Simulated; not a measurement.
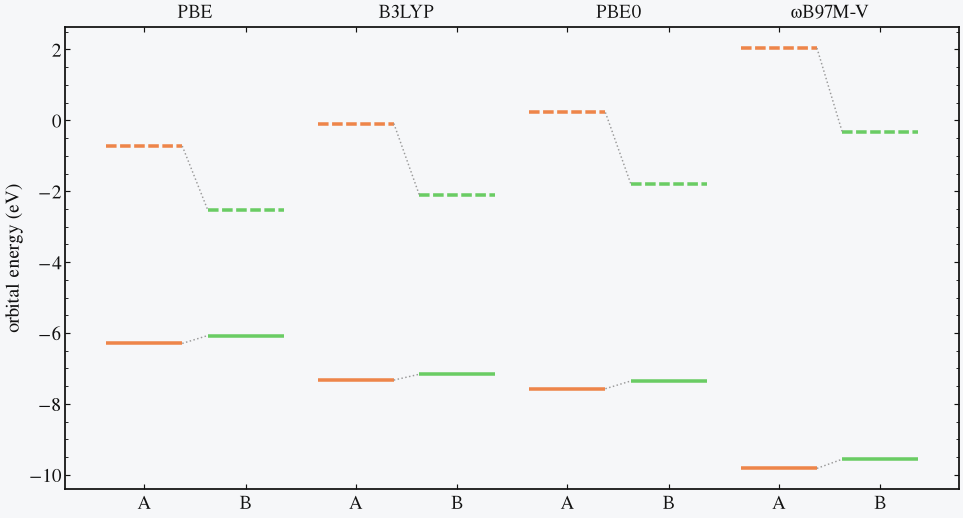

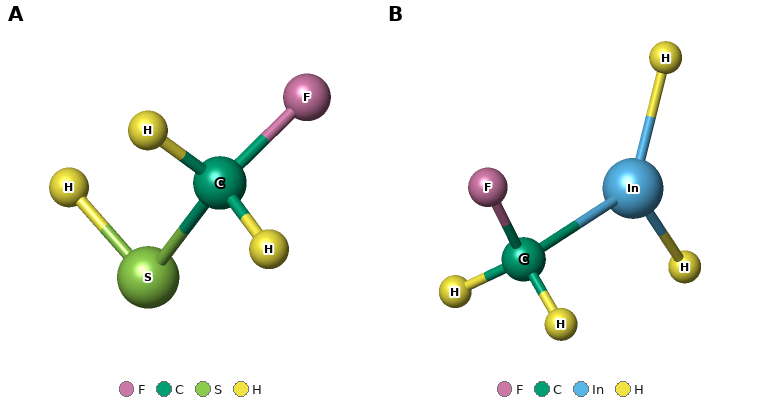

One change: A, CH₃FS (SMILES FCS), becomes B, CH₄FIn (SMILES F[CH2][InH2]). SH on C is replaced by InH₂. HOMO (solid) and LUMO (dashed) computed in def2-TZVPP at PBE0-D4/def2-TZVP geometries, both minima by their frequencies, gas phase. Empty levels above zero depend strongly on the basis.

What does the change do to HOMO and LUMO?

PBE: the HOMO rises by 0.22 eV, the LUMO falls by 1.80 eV, and the separation goes from 5.57 to 3.55 eV. B3LYP: the HOMO rises by 0.16 eV, the LUMO falls by 2.01 eV, and the separation goes from 7.24 to 5.07 eV. PBE0: the HOMO rises by 0.22 eV, the LUMO falls by 2.01 eV, and the separation goes from 7.80 to 5.56 eV. ωB97M-V: the HOMO rises by 0.26 eV, the LUMO falls by 2.38 eV, and the separation goes from 11.86 to 9.22 eV.

Do the functionals agree on the effect?

They agree on the direction for both levels; the HOMO shift lies between 0.16 and 0.26 eV and the LUMO shift between −2.38 and −1.80 eV, while the separations themselves differ by up to 6.3 eV between functionals.

Caveats: core potentials past krypton; spin-orbit coupling is left out, and with In it can shift these values.
